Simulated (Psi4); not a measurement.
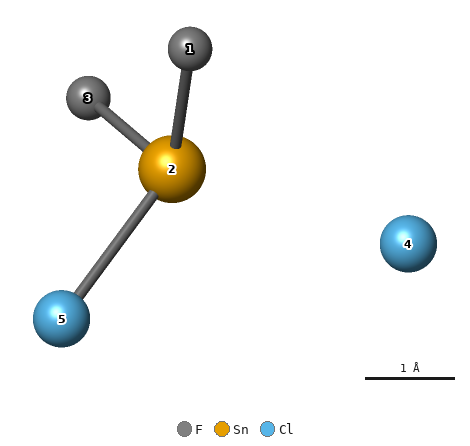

**Figure 1.** The structure as given in the input (ball-and-stick view, seen at a tilt; atoms are numbered from 1 in the order of the input). Sticks mark near contacts.

**SnCl2F2: single-point calculation (part 1 of 2)**

- system: SnCl2F2
- method: wB97X-D/def2-SVP, UKS, core potentials def2 (Psi4 1.11)

Input (cl2f2sn.py):
```python
import psi4

psi4.set_memory('1600 MB')
psi4.set_num_threads(1)
psi4.set_output_file('output.dat', False)

with open('cl2f2sn.xyz') as f:
    atoms = ''.join(f.readlines()[2:])
m = psi4.geometry('0 1\n' + atoms + 'symmetry c1')

psi4.set_options({
    'reference': 'uks',
    'guess_mix': True,
})

psi4.set_options({'reference': 'uhf', 'stability_analysis': 'follow', 'max_attempts': 5})
psi4.energy('scf/def2-SVP')
psi4.set_options({'reference': 'uks', 'stability_analysis': 'none', 'guess': 'read', 'guess_mix': False})

e_tot, wfn = psi4.energy('wb97x-d/def2-SVP', molecule=m, return_wfn=True)
print('E =', round(e_tot, 9))
```

File cl2f2sn.xyz:
```
5
Cl2F2Sn
F      0.424830    -0.091564     2.184602
Sn     0.592430     0.190336     0.326702
F      2.069830    -0.853264    -0.209998
Cl    -1.837700    -0.793000    -1.030000
Cl     1.043830     2.381636    -0.060298
```

Run on 1 thread of AMD EPYC (Zen 3), 176 GiB of memory available, shared host.

Launched with:
```bash
python cl2f2sn.py
```

Log:
```
Psi4 1.11 release

   => Loading Basis Set <=

    Name: DEF2-SVP
    Role: ORBITAL
    Keyword: BASIS

    !!!  WARNING: ECP capability is in beta. Please check occupations closely.  !!!

         ---------------------------------------------------------
                                   SCF
                              UHF Reference
                        1 Threads,   1525 MiB Core
         ---------------------------------------------------------

  ==> Geometry <==

    Molecular point group: c1
    Full point group: C1

    Geometry (in Angstrom), charge = 0, multiplicity = 1:

       Center              X                  Y                   Z               Mass
    ------------   -----------------  -----------------  -----------------  -----------------
         F            0.026880550388    -0.356772620485     2.015357363118    18.998403162730
         SN           0.194480550388    -0.074872620485     0.157457363118   119.902201630000
         F            1.671880550388    -1.118472620485    -0.379242636882    18.998403162730
         CL          -2.235649449612    -1.058208620485    -1.199244636882    34.968852682000
         CL           0.645880550388     2.116427379515    -0.229542636882    34.968852682000

  Running in c1 symmetry.

  Rotational constants: A =      0.06745  B =      0.03827  C =      0.03248 [cm^-1]
  Rotational constants: A =   2022.24586  B =   1147.41503  C =    973.77758 [MHz]
  Nuclear repulsion =  402.566684059648082

  Charge       = 0
  Multiplicity = 1
  Electrons    = 74
  Nalpha       = 37
  Nbeta        = 37

  ==> Algorithm <==

  SCF Algorithm Type is DF.
  DIIS enabled.
  MOM disabled.
  Fractional occupation disabled.
  Guess Type is SAD.
  Energy threshold   = 1.00e-06
  Density threshold  = 1.00e-06
  Integral threshold = 1.00e-12

  ==> Primary Basis <==

  Basis Set: DEF2-SVP
    Blend: DEF2-SVP
    Number of shells: 38
    Number of basis functions: 90
    Number of Cartesian functions: 96
    Spherical Harmonics?: true
    Max angular momentum: 2

  Core potential: DEF2-SVP
    Number of shells: 4
    Number of ECP primitives: 18
    Number of ECP core electrons: 28
    Max angular momentum: 3

   => Loading Basis Set <=

    Name: (DEF2-SVP AUX)
    Role: JKFIT
    Keyword: DF_BASIS_SCF

  ==> Integral Setup <==

  DFHelper Memory: AOs need 0.039 GiB; user supplied 1.118 GiB.
  SCF_SUBTYPE=INCORE selected. In-core MEM_DF algorithm will be used.
  Using in-core AOs.

  ==> MemDFJK: Density-Fitted J/K Matrices <==

    J tasked:                   Yes
    K tasked:                   Yes
    wK tasked:                   No
    Memory [MiB]:              1144
    Algorithm:                 Core
    Schwarz Cutoff:           1E-12
    Mask sparsity (%):       9.0370
    Fitting Condition:        1E-10

   => Auxiliary Basis Set <=

  Basis Set: (DEF2-SVP AUX)
    Blend: DEF2-UNIVERSAL-JKFIT
    Number of shells: 172
    Number of basis functions: 628
    Number of Cartesian functions: 805
    Spherical Harmonics?: true
    Max angular momentum: 5

  Minimum eigenvalue in the overlap matrix is 2.9666613344E-02.
  Reciprocal condition number of the overlap matrix is 8.9691447298E-03.
    Using symmetric orthogonalization.

  ==> Pre-Iterations <==

  SCF Guess: Superposition of Atomic Densities via on-the-fly atomic UHF (no occupation information).

   -------------------------
    Irrep   Nso     Nmo
   -------------------------
     A         90      90
   -------------------------
    Total      90      90
   -------------------------

  ==> Iterations <==

                           Total Energy        Delta E     RMS |[F,P]|

   @DF-UHF iter SAD: -1328.18538703145418   -1.32819e+03   0.00000e+00
  Mixing beta HOMO/LUMO orbitals (37,38)
   @DF-UHF iter   1: -1330.65345996064730   -2.46807e+00   6.49770e-03 DIIS/ADIIS
   @DF-UHF iter   2: -1330.53988861728499    1.13571e-01   6.54359e-03 DIIS/ADIIS
   @DF-UHF iter   3: -1330.71579019446085   -1.75902e-01   4.75499e-03 DIIS/ADIIS
   @DF-UHF iter   4: -1330.81069042796071   -9.49002e-02   8.13598e-04 DIIS/ADIIS
   @DF-UHF iter   5: -1330.82479105889456   -1.41006e-02   4.76239e-04 DIIS/ADIIS
   @DF-UHF iter   6: -1330.82895534676277   -4.16429e-03   3.18192e-04 DIIS/ADIIS
   @DF-UHF iter   7: -1330.83291649535954   -3.96115e-03   2.09499e-04 DIIS/ADIIS
   @DF-UHF iter   8: -1330.83492907791424   -2.01258e-03   1.27363e-04 DIIS/ADIIS
   @DF-UHF iter   9: -1330.83582626105681   -8.97183e-04   5.84837e-05 DIIS
   @DF-UHF iter  10: -1330.83591629796774   -9.00369e-05   1.67708e-05 DIIS
   @DF-UHF iter  11: -1330.83592780554500   -1.15076e-05   5.18398e-06 DIIS
   @DF-UHF iter  12: -1330.83592819079922   -3.85254e-07   1.77281e-06 DIIS
   @DF-UHF iter  13: -1330.83592824361608   -5.28169e-08   8.93769e-07 DIIS
  Energy and wave function converged.

    Negative totally symmetric eigenvalue detected: -0.027841
    Wavefunction unstable!
    Lowest UHF->UHF stability eigenvalues:
       A -0.027841

    Rotating orbitals by 0.5 * pi / 2 radians along unstable eigenvector.
    Running SCF again with the rotated orbitals.
   @DF-UHF iter  14: -1330.55736965294773   -1.33056e+03   3.45825e-03 DIIS/ADIIS
   @DF-UHF iter  15: -1330.79038378249948   -2.33014e-01   1.62312e-03 DIIS/ADIIS
   @DF-UHF iter  16: -1330.82157670667107   -3.11929e-02   6.60991e-04 DIIS/ADIIS
   @DF-UHF iter  17: -1330.83247810458943   -1.09014e-02   3.16196e-04 DIIS/ADIIS
   @DF-UHF iter  18: -1330.83574613477640   -3.26803e-03   1.93533e-04 DIIS/ADIIS
   @DF-UHF iter  19: -1330.83725548036546   -1.50935e-03   1.25589e-04 DIIS/ADIIS
   @DF-UHF iter  20: -1330.83799589833416   -7.40418e-04   6.16289e-05 DIIS
   @DF-UHF iter  21: -1330.83821346821196   -2.17570e-04   2.52828e-05 DIIS
   @DF-UHF iter  22: -1330.83824996407498   -3.64959e-05   9.51879e-06 DIIS
   @DF-UHF iter  23: -1330.83825694294751   -6.97887e-06   4.29519e-06 DIIS
   @DF-UHF iter  24: -1330.83825828499153   -1.34204e-06   1.90711e-06 DIIS
   @DF-UHF iter  25: -1330.83825848791071   -2.02919e-07   7.19298e-07 DIIS
    Wavefunction stable under totally symmetric rotations.
    Lowest totally symmetric eigenvalue: 0.048932
    Lowest UHF->UHF stability eigenvalues:
       A 0.048932

    Stability analysis over.

  ==> Post-Iterations <==

   @Spin Contamination Metric:   3.037534551E-01
   @S^2 Expected:                0.000000000E+00
   @S^2 Observed:                3.037534551E-01
   @S   Expected:                0.000000000E+00
   @S   Observed:                0.000000000E+00

    Orbital Energies [Eh]
    ---------------------

    Alpha Occupied:

       1A   -104.848552     2A   -104.822461     3A    -26.293729
       4A    -26.293696     5A    -10.611156     6A    -10.579867
       7A     -8.084594     8A     -8.082800     9A     -8.082373
      10A     -8.064598    11A     -8.049741    12A     -8.049731
      13A     -6.003176    14A     -4.196467    15A     -4.195271
      16A     -4.192912    17A     -1.575751    18A     -1.565610
      19A     -1.465166    20A     -1.459673    21A     -1.458875
      22A     -1.445562    23A     -1.425371    24A     -1.125796
      25A     -1.088965    26A     -0.742204    27A     -0.669797
      28A     -0.666527    29A     -0.663721    30A     -0.650709
      31A     -0.638654    32A     -0.572819    33A     -0.531108
      34A     -0.518493    35A     -0.512969    36A     -0.477979
      37A     -0.477695

    Alpha Virtual:

      38A     -0.050837    39A      0.110081    40A      0.114943
      41A      0.130020    42A      0.250727    43A      0.334228
      44A      0.373406    45A      0.374714    46A      0.484059
      47A      0.493275    48A      0.523939    49A      0.627007
      50A      0.690731    51A      0.738630    52A      0.781096
      53A      0.987982    54A      0.990893    55A      0.994935
      56A      1.010874    57A      1.012745    58A      1.022851
      59A      1.030411    60A      1.032429    61A      1.034353
      62A      1.085496    63A      1.136712    64A      1.142275
      65A      1.172832    66A      1.202890    67A      1.320737
      68A      1.456194    69A      1.470027    70A      1.524202
      71A      1.538779    72A      1.566809    73A      1.623377
      74A      1.655294    75A      1.968116    76A      2.002520
      77A      3.422316    78A      3.441131    79A      3.444142
      80A      3.447622    81A      3.452495    82A      3.479047
      83A      3.480543    84A      3.518314    85A      3.574348
      86A      3.591771    87A     15.038788    88A     15.665649
      89A     15.691667    90A     52.343540

    Beta Occupied:

       1A   -104.849588     2A   -104.816370     3A    -26.296220
       4A    -26.296188     5A    -10.612233     6A    -10.573920
       7A     -8.088226     8A     -8.083524     9A     -8.083356
      10A     -8.046474    11A     -8.046469    12A     -8.038245
      13A     -6.006853    14A     -4.199191    15A     -4.196542
      16A     -4.195889    17A     -1.581759    18A     -1.572226
      19A     -1.468515    20A     -1.462184    21A     -1.461286
      22A     -1.449941    23A     -1.428641    24A     -1.134669
      25A     -1.028577    26A     -0.758726    27A     -0.678944
      28A     -0.673267    29A     -0.671186    30A     -0.656615
      31A     -0.644322    32A     -0.590546    33A     -0.525260
      34A     -0.520453    35A     -0.465782    36A     -0.465696
      37A     -0.434682

    Beta Virtual:

      38A     -0.055442    39A      0.093607    40A      0.106253
      41A      0.118373    42A      0.246706    43A      0.314441
      44A      0.364889    45A      0.365774    46A      0.468145
      47A      0.485967    48A      0.513159    49A      0.620640
      50A      0.684000    51A      0.754570    52A      0.780268
      53A      0.990107    54A      0.995395    55A      1.009209
      56A      1.015552    57A      1.034742    58A      1.036247
      59A      1.048015    60A      1.058904    61A      1.077986
      62A      1.085302    63A      1.139022    64A      1.147426
      65A      1.171670    66A      1.203994    67A      1.357663
      68A      1.450672    69A      1.467075    70A      1.521709
      71A      1.536497    72A      1.562564    73A      1.618957
      74A      1.653831    75A      1.962275    76A      1.997403
      77A      3.418770    78A      3.439725    79A      3.440917
      80A      3.445653    81A      3.451151    82A      3.476019
      83A      3.476047    84A      3.513478    85A      3.570039
      86A      3.586840    87A     15.031086    88A     15.663877
      89A     15.689650    90A     52.342059

    Final Occupation by Irrep:
              A
    DOCC [    37 ]
    SOCC [     0 ]
    NA   [    37 ]
    NB   [    37 ]

  @DF-UHF Final Energy: -1330.83825848791071

   => Energetics <=

    Nuclear Repulsion Energy =            402.5666840596480824
    One-Electron Energy =               -2726.5225528621576814
    Two-Electron Energy =                 993.1176103145987781
    Total Energy =                      -1330.8382584879107071

  UHF NO Occupations:
  HONO-2 :   35  A 1.9993292
  HONO-1 :   36  A 1.9992144
  HONO-0 :   37  A 1.8367817
  LUNO+0 :   38  A 0.1632183
  LUNO+1 :   39  A 0.0007856
  LUNO+2 :   40  A 0.0006708
  LUNO+3 :   41  A 0.0002139

Computation Completed

Properties will be evaluated at   0.000000,   0.000000,   0.000000 [a0]

Properties computed using the SCF density matrix

 Multipole Moments:

 ------------------------------------------------------------------------------------
     Multipole            Electronic (a.u.)      Nuclear  (a.u.)        Total (a.u.)
 ------------------------------------------------------------------------------------

 L = 1.  Multiply by 2.5417464519 to convert [e a0] to [Debye]
 Dipole X            :         14.0692158          -14.0948044           -0.0255886
 Dipole Y            :         -5.2214929            5.7926041            0.5711112
 Dipole Z            :         11.3290112          -11.5278757           -0.1988645
 Magnitude           :                                                    0.6052849

 ------------------------------------------------------------------------------------

	total time  =         18 seconds =       0.30 minutes

   => Loading Basis Set <=

    Name: DEF2-SVP
    Role: ORBITAL
    Keyword: BASIS
```

Cost: the Psi4 run behind this (5 atoms in its input) took 34 s of wall time on one thread of AMD EPYC 7R43 (Zen 3). The machine was shared, so the time is rough.
